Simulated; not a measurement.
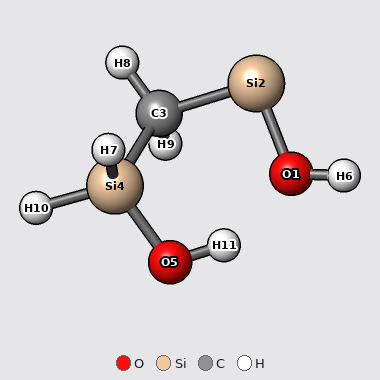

The system is CH6O2Si2; the picture shows the reference structure. First axis: dihedral O1–Si2–C3–Si4. Second axis: dihedral Si2–C3–Si4–O5. Nothing is relaxed (all other coordinates rigid). The grid has 18 × 18 points. Energies: kJ/mol, counted from the lowest grid point. Energies and slopes of some neighbouring points disagree (a jump in structure or state, or too coarse a mesh). Level of theory: RKS SPW92 (LDA)/def2-SVP.

Its coordinates:

```csv
atom,x (Å),y (Å),z (Å)
O,-1.6821,0.7471,-0.5953
Si,-1.2686,1.0177,1.0412
C,-0.0066,-0.3654,1.1489
Si,1.2508,-0.2747,-0.2541
O,0.4173,-0.4752,-1.6687
H,-2.3512,1.3697,-0.9418
H,1.9640,1.0582,-0.1597
H,0.4715,-0.3741,2.1535
H,-0.5351,-1.3390,1.0006
H,2.2858,-1.3605,-0.1409
H,-0.4802,-0.0611,-1.5632
```

Range: dihedral O1–Si2–C3–Si4 from −180 to 160°; dihedral Si2–C3–Si4–O5 from −180 to 160°.

What landscape does the calculation give?

The lowest grid point is at dihedral O1–Si2–C3–Si4 = 60°, dihedral Si2–C3–Si4–O5 = −60°. Some other grid points that lie below all their computed neighbours, which need not make them true minima: dihedral O1–Si2–C3–Si4 = −60°, dihedral Si2–C3–Si4–O5 = 20° (7.9 kJ/mol higher); dihedral O1–Si2–C3–Si4 = 40°, dihedral Si2–C3–Si4–O5 = 160° (34.7 kJ/mol higher); dihedral O1–Si2–C3–Si4 = −120°, dihedral Si2–C3–Si4–O5 = −60° (35.6 kJ/mol higher). The highest grid point, dihedral O1–Si2–C3–Si4 = 0°, dihedral Si2–C3–Si4–O5 = 0°, lies 323.4 kJ/mol above the lowest.

```csv
"dihedral Si2–C3–Si4–O5 ↓, dihedral O1–Si2–C3–Si4 →",−180,−140,−100,−60,−20,20,60,100,140
140,54.1,46.1,41.5,46.1,63.6,45.5,35.6,41.7,50.9
100,54.3,45.7,39.7,42.0,54.4,60.9,40.5,41.6,50.4
60,51.5,41.3,29.1,32.5,58.3,44.2,36.4,39.4,47.6
20,53.4,49.8,35.3,7.9,192.2,93.2,41.7,37.9,46.5
−20,43.7,40.7,42.4,36.7,64.6,229.5,45.3,43.1,43.1
−60,47.0,38.1,36.2,42.2,41.7,16.9,0.0,34.2,47.9
−100,55.3,46.3,40.7,46.2,71.9,48.6,27.5,38.0,51.7
−140,56.1,48.8,41.7,40.2,56.4,71.6,43.4,42.2,51.1
−180,49.8,43.0,39.2,39.6,40.4,41.1,37.5,39.4,46.3
```

The table holds every second grid line.

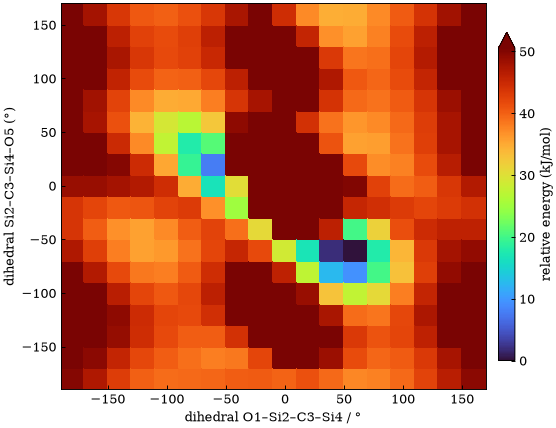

In the figure: one coloured cell a grid point, one colour for all values above the top of the scale.

Each point was launched as `dft run input.yaml --threads 1 --pin off --max-ram 2560MiB --backend cpu --events-out ev --progress --plain --runs-dir out`. Time for the 324 points that were run: 9.4 min on 1 thread of AMD EPYC 9R14 (Zen 4), with other jobs on the host.
